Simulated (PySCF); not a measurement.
**Geometry relaxation, with input and output: C3H2F2 (part 1 of 2)**

- system: C3H2F2, SMILES FC1=C(F)C1
- method: X3LYP/3-21G, RKS, dispersion D3(0) (PySCF 2.14.0)

The atoms were displaced at random from an optimised geometry. Figures and captions count atoms from 1; the log counts them from 0 in places.

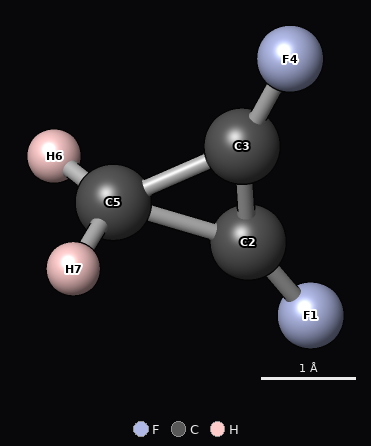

**Figure 1.** The input geometry (ball-and-stick view, seen at a tilt; atoms are numbered from 1 in the order of the input). Bond lengths as drawn: C–C 1.36 to 1.58 Å, C–F 1.25 to 1.28 Å and C–H 1.05 to 1.16 Å.

**Results in brief**

```tsv
quantity	value
outcome	converged
total energy	−313.238941 hartree
dispersion energy	−0.001924 hartree
basis functions	49
HOMO	−6.89 eV
LUMO	1.01 eV
dipole moment	0.87 D
hardware	1 thread of Arm Neoverse V1, 24 GiB of memory available, shared host
wall time	33 s
peak memory	0.53 GiB
```

**The input (input.py)**
```python
# FC1=C(F)C1
from pyscf import gto, dft
from pyscf.geomopt.geometric_solver import kernel as optimise

molecule = gto.Mole()
molecule.atom = '''
F      0.062744    -1.888605     0.952426
C     -0.070930    -0.798309     0.346435
C     -0.695572    -0.033712    -0.590612
F     -1.599230     0.186075    -1.469693
C      0.462526     0.676239     0.190891
H      0.272065     1.382532     0.938716
H      1.436631     0.724332    -0.433077
'''
molecule.charge = 0
molecule.basis = '3-21g'
molecule.max_memory = 1860
molecule.verbose = 3
molecule.spin = 0
molecule.build()

mf = dft.RKS(molecule)
mf.xc = 'x3lyp'
mf.disp = 'd3zero'
converged, mol_eq = optimise(mf, maxsteps=100)
print('converged:', converged)
print(mol_eq.tostring())

mf.reset(mol_eq)
molecule = mol_eq
mf.kernel()
e_tot = mf.e_tot
print(f'total energy: {e_tot:.8f} hartree')
```

Launch command:
```bash
OMP_NUM_THREADS=1 python input.py
```

**Output**
```
#|     Arguments passed to driver run_optimizer():      |#
customengine              <pyscf.geomopt.geometric_solver.PySCFEngine object>
maxiter                   100
----------------------------------------------------------
Custom engine selected.
Bonds will be generated from interatomic distances less than 1.20 times sum of covalent radii
21 internal coordinates being used (instead of 21 Cartesians)
Internal coordinate system (atoms numbered from 1):
Distance 1-2
Distance 2-3
Distance 2-5
Distance 3-4
Distance 3-5
Distance 5-6
Distance 5-7
Angle 1-2-3
Angle 3-2-5
Angle 2-3-4
Angle 4-3-5
Angle 2-5-3
Angle 2-5-7
Angle 3-5-7
Angle 6-5-7
Out-of-Plane 2-1-5-3
Out-of-Plane 3-2-5-4
Out-of-Plane 5-2-6-7
Out-of-Plane 5-3-6-7
Dihedral 1-2-3-4
Dihedral 1-2-3-5
Dihedral 5-2-3-4
Dihedral 1-2-5-3
Dihedral 1-2-5-6
Dihedral 1-2-5-7
Dihedral 3-2-5-6
Dihedral 3-2-5-7
Dihedral 2-3-5-6
Dihedral 2-3-5-7
Dihedral 4-3-5-2
Dihedral 4-3-5-6
Dihedral 4-3-5-7
Translation-X 1-7
Translation-Y 1-7
Translation-Z 1-7
Rotation-A 1-7
Rotation-B 1-7
Rotation-C 1-7
<class 'geometric.internal.Distance'> : 7
<class 'geometric.internal.Angle'> : 8
<class 'geometric.internal.OutOfPlane'> : 4
<class 'geometric.internal.Dihedral'> : 13
<class 'geometric.internal.TranslationX'> : 1
<class 'geometric.internal.TranslationY'> : 1
<class 'geometric.internal.TranslationZ'> : 1
<class 'geometric.internal.RotationA'> : 1
<class 'geometric.internal.RotationB'> : 1
<class 'geometric.internal.RotationC'> : 1
> ===== Optimization Info: ====
> Job type: Energy minimization
> Maximum number of optimization cycles: 100
> Initial / maximum trust radius (Angstrom): 0.100 / 0.300
> Convergence Criteria:
> Will converge when all 5 criteria are reached:
>  |Delta-E| < 1.00e-06
>  RMS-Grad  < 3.00e-04
>  Max-Grad  < 4.50e-04
>  RMS-Disp  < 1.20e-03
>  Max-Disp  < 1.80e-03
> === End Optimization Info ===

Geometry optimization cycle 1
Cartesian coordinates (Angstrom)
 Atom        New coordinates             dX        dY        dZ
   F   0.062744  -1.888605   0.952426    0.000000  0.000000  0.000000
   C  -0.070930  -0.798309   0.346435    0.000000  0.000000  0.000000
   C  -0.695572  -0.033712  -0.590612    0.000000  0.000000  0.000000
   F  -1.599230   0.186075  -1.469693    0.000000  0.000000  0.000000
   C   0.462526   0.676239   0.190891    0.000000  0.000000  0.000000
   H   0.272065   1.382532   0.938716    0.000000  0.000000  0.000000
   H   1.436631   0.724332  -0.433077    0.000000  0.000000  0.000000

WARN: Mole.unit (angstrom) is changed to Bohr

converged SCF energy = -313.21635615467
--------------- RKS_Scanner gradients ---------------
         x                y                z
0 F    -0.0122579666     0.0832258020    -0.0475924276
1 C     0.0476995854    -0.1334786999     0.0995808691
2 C    -0.0817186006     0.0398438586    -0.1051030340
3 F     0.0442598970    -0.0072279649     0.0440894541
4 C    -0.0270622246     0.0520547372     0.0559249949
5 H     0.0025551637    -0.0230584004    -0.0194893371
6 H     0.0264235273    -0.0111800143    -0.0273668599
----------------------------------------------
cycle 1: E = -313.216356155  dE = -313.216  norm(grad) = 0.267726
Step    0 : Gradient = 1.012e-01/1.732e-01 (rms/max) Energy = -313.2163561547
Hessian Eigenvalues: 2.34172e-02 2.51964e-02 2.60872e-02 ... 4.71721e-01 7.31535e-01 8.15862e-01

Geometry optimization cycle 2
Cartesian coordinates (Angstrom)
 Atom        New coordinates             dX        dY        dZ
   F   0.058637  -1.915138   0.961343   -0.004107 -0.026533  0.008917
   C  -0.084794  -0.780532   0.307831   -0.013864  0.017777 -0.038604
   C  -0.675661  -0.042778  -0.571590    0.019911 -0.009066  0.019022
   F  -1.625572   0.172574  -1.470089   -0.026342 -0.013501 -0.000396
   C   0.490496   0.652991   0.164792    0.027970 -0.023248 -0.026099
   H   0.286674   1.400912   0.924342    0.014609  0.018380 -0.014374
   H   1.425908   0.747239  -0.384778   -0.010723  0.022907  0.048299
converged SCF energy = -313.237802457566
--------------- RKS_Scanner gradients ---------------
         x                y                z
0 F    -0.0009220897     0.0167685328    -0.0089171686
1 C    -0.0000062224    -0.0233564169     0.0090293520
2 C    -0.0103023030    -0.0046683264    -0.0138028541
3 F     0.0079870844     0.0008911893     0.0086867924
4 C     0.0037603104     0.0156007068     0.0090063590
5 H    -0.0001846448    -0.0003841358    -0.0010122510
6 H    -0.0004307999    -0.0047420171    -0.0030167530
----------------------------------------------
cycle 2: E = -313.237802458  dE = -0.0214463  norm(grad) = 0.0426464
Step    1 : Displace = 3.819e-02/5.492e-02 (rms/max) Trust = 1.000e-01 (=) Grad = 1.612e-02/2.504e-02 (rms/max) E (change) = -313.2378024576 (-2.145e-02) Quality = 1.138
Hessian Eigenvalues: 2.33555e-02 2.52200e-02 2.61108e-02 ... 4.83478e-01 6.88804e-01 7.76225e-01

Geometry optimization cycle 3
Cartesian coordinates (Angstrom)
 Atom        New coordinates             dX        dY        dZ
   F   0.045343  -1.921810   0.970323   -0.013294 -0.006672  0.008980
   C  -0.078713  -0.770603   0.309687    0.006080  0.009929  0.001856
   C  -0.668722  -0.036080  -0.567494    0.006939  0.006698  0.004096
   F  -1.632826   0.164654  -1.470287   -0.007254 -0.007919 -0.000198
   C   0.500702   0.643918   0.150974    0.010206 -0.009073 -0.013818
   H   0.280916   1.377229   0.923758   -0.005758 -0.023682 -0.000585
   H   1.437623   0.768235  -0.382932    0.011715  0.020996  0.001846
converged SCF energy = -313.238778353837
--------------- RKS_Scanner gradients ---------------
         x                y                z
0 F    -0.0004833702     0.0028256383    -0.0019616318
1 C    -0.0010134552    -0.0017099133     0.0017880288
2 C     0.0015235700    -0.0029308176    -0.0005491886
3 F     0.0002524055     0.0009297840     0.0013283803
4 C     0.0037129095     0.0047450698    -0.0006357647
5 H    -0.0023241336    -0.0016045907     0.0005979165
6 H    -0.0017921408    -0.0021750967    -0.0006097309
----------------------------------------------
cycle 3: E = -313.238778354  dE = -0.000975896  norm(grad) = 0.00929909
Step    2 : Displace = 1.769e-02/2.468e-02 (rms/max) Trust = 1.414e-01 (+) Grad = 3.515e-03/6.059e-03 (rms/max) E (change) = -313.2387783538 (-9.759e-04) Quality = 1.083
Hessian Eigenvalues: 2.22711e-02 2.52589e-02 2.62816e-02 ... 4.87203e-01 6.51103e-01 7.62076e-01

Geometry optimization cycle 4
Cartesian coordinates (Angstrom)
 Atom        New coordinates             dX        dY        dZ
   F   0.048411  -1.931234   0.966941    0.003068 -0.009424 -0.003382
   C  -0.080778  -0.772488   0.309343   -0.002065 -0.001885 -0.000344
   C  -0.672912  -0.035102  -0.565274   -0.004190  0.000978  0.002220
   F  -1.632345   0.155453  -1.479406    0.000481 -0.009201 -0.009119
   C   0.495871   0.639521   0.157079   -0.004831 -0.004397  0.006105
   H   0.301007   1.389562   0.921632    0.020091  0.012333 -0.002125
   H   1.436733   0.771526  -0.372492   -0.000890  0.003290  0.010439
converged SCF energy = -313.238902229434
--------------- RKS_Scanner gradients ---------------
         x                y                z
0 F     0.0001859136    -0.0016303580     0.0007272373
1 C    -0.0008265090     0.0019870841    -0.0014927906
2 C     0.0031705895    -0.0019234253     0.0009645806
3 F    -0.0018770919     0.0007265639    -0.0009411802
4 C    -0.0010904784     0.0004979544     0.0007211263
5 H     0.0009814756     0.0006203316    -0.0003916681
6 H    -0.0006858463    -0.0002036598     0.0003495549
----------------------------------------------
cycle 4: E = -313.238902229  dE = -0.000123876  norm(grad) = 0.00581326
Step    3 : Displace = 1.214e-02/2.383e-02 (rms/max) Trust = 2.000e-01 (+) Grad = 2.197e-03/3.832e-03 (rms/max) E (change) = -313.2389022294 (-1.239e-04) Quality = 0.766
Hessian Eigenvalues: 1.99577e-02 2.52475e-02 2.63110e-02 ... 4.85379e-01 7.03367e-01 7.60289e-01

Geometry optimization cycle 5
Cartesian coordinates (Angstrom)
 Atom        New coordinates             dX        dY        dZ
   F   0.049784  -1.929141   0.969250    0.001373  0.002093  0.002309
   C  -0.079673  -0.772519   0.309846    0.001105 -0.000032  0.000502
   C  -0.672819  -0.034148  -0.564773    0.000093  0.000954  0.000501
   F  -1.630551   0.155295  -1.479026    0.001794 -0.000159  0.000380
   C   0.499265   0.637744   0.156052    0.003394 -0.001777 -0.001026
   H   0.297519   1.383248   0.923379   -0.003488 -0.006314  0.001747
   H   1.441968   0.771746  -0.372773    0.005234  0.000220 -0.000281
converged SCF energy = -313.238930846795
--------------- RKS_Scanner gradients ---------------
         x                y                z
0 F     0.0001887526    -0.0008086642     0.0003858885
1 C    -0.0003095464     0.0007200755     0.0000149015
2 C     0.0012833085    -0.0004185946    -0.0003279619
3 F    -0.0009950949     0.0004028129    -0.0002519931
4 C    -0.0006033737     0.0001700696     0.0003728537
5 H     0.0000132651     0.0000912972    -0.0000712143
6 H     0.0002804200    -0.0000804769    -0.0001929055
----------------------------------------------
cycle 5: E = -313.238930847  dE = -2.86174e-05  norm(grad) = 0.0022949
Step    4 : Displace = 3.686e-03/7.189e-03 (rms/max) Trust = 2.828e-01 (+) Grad = 8.674e-04/1.389e-03 (rms/max) E (change) = -313.2389308468 (-2.862e-05) Quality = 1.204
Hessian Eigenvalues: 1.57509e-02 2.52398e-02 2.62814e-02 ... 5.19231e-01 6.01007e-01 7.60077e-01

Geometry optimization cycle 6
Cartesian coordinates (Angstrom)
 Atom        New coordinates             dX        dY        dZ
   F   0.050968  -1.929369   0.969515    0.001184 -0.000228  0.000265
   C  -0.078069  -0.773142   0.310961    0.001605 -0.000623  0.001116
   C  -0.671710  -0.034295  -0.562793    0.001110 -0.000147  0.001980
   F  -1.625900   0.152399  -1.479806    0.004651 -0.002895 -0.000780
   C   0.501910   0.636348   0.157212    0.002644 -0.001396  0.001160
   H   0.299699   1.380571   0.925693    0.002180 -0.002677  0.002314
   H   1.444150   0.771312  -0.371295    0.002183 -0.000433  0.001478
converged SCF energy = -313.238938373238
```
